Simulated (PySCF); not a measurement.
# One shape, several levels: C6H4 (SMILES C#C/C=C\C#C)

Wanted: a comparison of 6 runs (B3LYP/cc-pVDZ, BLYP/cc-pVDZ, CAM-B3LYP/cc-pVDZ, M06-2X/cc-pVDZ, M06-L/cc-pVDZ, CCSD(T)/cc-pVDZ) of C6H4. Input form: a Python script.

Program for the calculation: PySCF 2.14.0.

2 further runs of the same task are left out: 2 set aside as unsound or not needed.

## 1. The molecule

C6H4 has 10 atoms, charge 0, and is taken as a singlet. SMILES: `C#C/C=C\C#C`. The coordinates come from a GFN2-xTB relaxation.

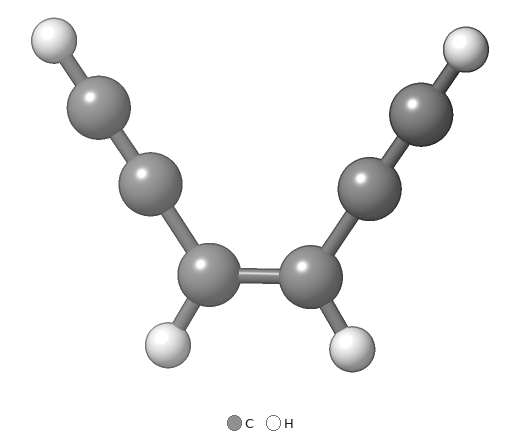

Viewed from a chosen angle; carbon grey, hydrogen white.

## 2. A single-point energy at B3LYP/cc-pVDZ (run 1)

input.py

```python
from pyscf import gto, dft

mol = gto.M(
    atom=[
    ('C', (2.003730, -1.270860, -0.277650)),
    ('C', (0.875920, -1.151010, 0.119890)),
    ('C', (-0.440860, -1.035190, 0.598060)),
    ('C', (-1.191930, 0.066780, 0.449120)),
    ('C', (-0.746580, 1.229190, -0.204050)),
    ('C', (-0.384920, 2.230680, -0.761450)),
    ('H', (2.988120, -1.368380, -0.625730)),
    ('H', (-0.837310, -1.903370, 1.109340)),
    ('H', (-2.200800, 0.099150, 0.840650)),
    ('H', (-0.065360, 3.103000, -1.248180)),
],
    basis='cc-pvdz',
    max_memory=1860,
    verbose=3,
)

myscf = dft.RKS(mol, xc='b3lyp')
myscf.grids.level = 5
myscf.conv_tol = 1e-10
myscf.kernel()
if not myscf.converged:
    myscf = myscf.newton().run(myscf.mo_coeff, myscf.mo_occ)

etot = myscf.e_tot
print(f'total energy: {etot:.8f} hartree')
```

On the command line:

```bash
$ OMP_NUM_THREADS=1 python input.py
```

Output:

```text
converged SCF energy = -230.893833974799
total energy: -230.89383397 hartree
```

Run time: 56 s. Hardware: 1 thread of Intel Xeon at 2.70GHz, shared host; peak memory 0.54 GiB.

## 3. A single-point energy at BLYP/cc-pVDZ (run 2)

calc.py

```python
# C#C/C=C\C#C
from pyscf import gto, dft

system = gto.M(
    atom='''
C    2.003730  -1.270860  -0.277650
C    0.875920  -1.151010   0.119890
C   -0.440860  -1.035190   0.598060
C   -1.191930   0.066780   0.449120
C   -0.746580   1.229190  -0.204050
C   -0.384920   2.230680  -0.761450
H    2.988120  -1.368380  -0.625730
H   -0.837310  -1.903370   1.109340
H   -2.200800   0.099150   0.840650
H   -0.065360   3.103000  -1.248180
''',
    verbose=3,
    max_memory=1860,
    basis='cc-pvdz',
    spin=0,
)

calc0 = dft.RKS(system, xc='blyp')
calc0.conv_tol = 1e-10
calc0.grids.level = 5
calc0.kernel()
if not calc0.converged:
    calc0 = calc0.newton().run(calc0.mo_coeff, calc0.mo_occ)

e_final = calc0.e_tot
print(f'total energy: {e_final:.8f} hartree')
```

On the command line:

```bash
$ OMP_NUM_THREADS=1 python calc.py
```

Output:

```text
converged SCF energy = -230.797985953004
total energy: -230.79798595 hartree
```

It took 44 s on 1 thread of Intel Xeon at 2.70GHz, shared host; peak memory 0.54 GiB.

Runs 3 to 5 aren't shown in full; the table further down has their settings and results.

## 4. A single-point energy at CCSD(T)/cc-pVDZ (run 6)

job.py

```python
# C#C/C=C\C#C
from pyscf import gto, scf, cc

mol = gto.Mole()
mol.atom = '''
C      3.786501    -2.401577    -0.524682
C      1.655249    -2.175094     0.226559
C     -0.833105    -1.956226     1.130170
C     -2.252421     0.126196     0.848714
C     -1.410832     2.322832    -0.385599
C     -0.727393     4.215374    -1.438932
H      5.646728    -2.585863    -1.182458
H     -1.582287    -3.596848     2.096349
H     -4.158909     0.187366     1.588598
H     -0.123512     5.863820    -2.358718
'''
mol.max_memory = 1860
mol.basis = 'cc-pvdz'
mol.charge = 0
mol.verbose = 3
mol.unit = 'bohr'
mol.build()

myscf = scf.RHF(mol)
myscf.conv_tol = 1e-10
myscf.kernel()
if not myscf.converged:
    myscf = myscf.newton().run(myscf.mo_coeff, myscf.mo_occ)

mycc = cc.CCSD(myscf, frozen=6)
mycc.kernel()
e_t = mycc.ccsd_t()
etot = mycc.e_tot + e_t
print('E(%s) = %.9f' % ('CCSD(T)', etot))
```

On the command line:

```bash
$ OMP_NUM_THREADS=1 python job.py
```

Output:

```text
converged SCF energy = -229.399078330826
E(CCSD) = -230.1869157026502  E_corr = -0.7878373718237729
CCSD(T) correction = -0.0359359724002483
E(CCSD(T)) = -230.222851675
```

Wall time 97 s (1 thread of Intel Xeon at 2.70GHz, shared host); peak memory 0.76 GiB.

## 5. All runs side by side

| run | level | integration grid | frozen core orbitals | energy (Eh) | dipole moment (D) of the reference | HOMO energy (eV) | LUMO energy (eV) | wall time |
| --- | --- | --- | --- | --- | --- | --- | --- | --- |
| 1 | B3LYP/cc-pVDZ | 5 | – | -230.893834 | 0.15 | -6.46 | -1.63 | 56 s |
| 2 | BLYP/cc-pVDZ | 5 | – | -230.797986 | 0.13 | -5.47 | -2.11 | 44 s |
| 3 | CAM-B3LYP/cc-pVDZ | 5 | – | -230.748680 | 0.17 | -7.86 | -0.35 | 77 s |
| 4 | M06-2X/cc-pVDZ | 5 | – | -230.801353 | 0.12 | -7.79 | -0.65 | 67 s |
| 5 | M06-L/cc-pVDZ | 5 | – | -230.865011 | 0.16 | -5.91 | -2.23 | 75 s |
| 6 | CCSD(T)/cc-pVDZ | – | 6 | -230.222852 | 0.18 | -8.83 | 2.17 | 97 s |

## 6. Outcome

| quantity | value |
| --- | --- |
| run 6: total energy | -230.22285 Eh |
| run 6: dipole moment (Hartree–Fock density) | 0.18 D |
| run 6: HOMO energy (Hartree–Fock orbitals) | -8.83 eV |
| run 6: LUMO energy (Hartree–Fock orbitals) | 2.17 eV |
| run 6: HOMO–LUMO gap (Hartree–Fock orbitals) | 11.00 eV |
| run 6: correlation energy (6 core orbitals frozen) | -823.8 mEh |
| run 6: (T) correction | -35.94 mEh |
| run 6: T1 diagnostic | 0.012 |

Over runs 1, 2, 3, 4, 5 the dipole moment (its size) runs from 0.12 D (M06-2X/cc-pVDZ) to 0.17 D (CAM-B3LYP/cc-pVDZ). Over runs 1, 2, 3, 4, 5 the HOMO–LUMO gap runs from 3.36 eV (BLYP/cc-pVDZ) to 7.51 eV (CAM-B3LYP/cc-pVDZ). Totals of different functionals can't be ranked against each other. All runs together took 6.9 min, the longest 97 s.
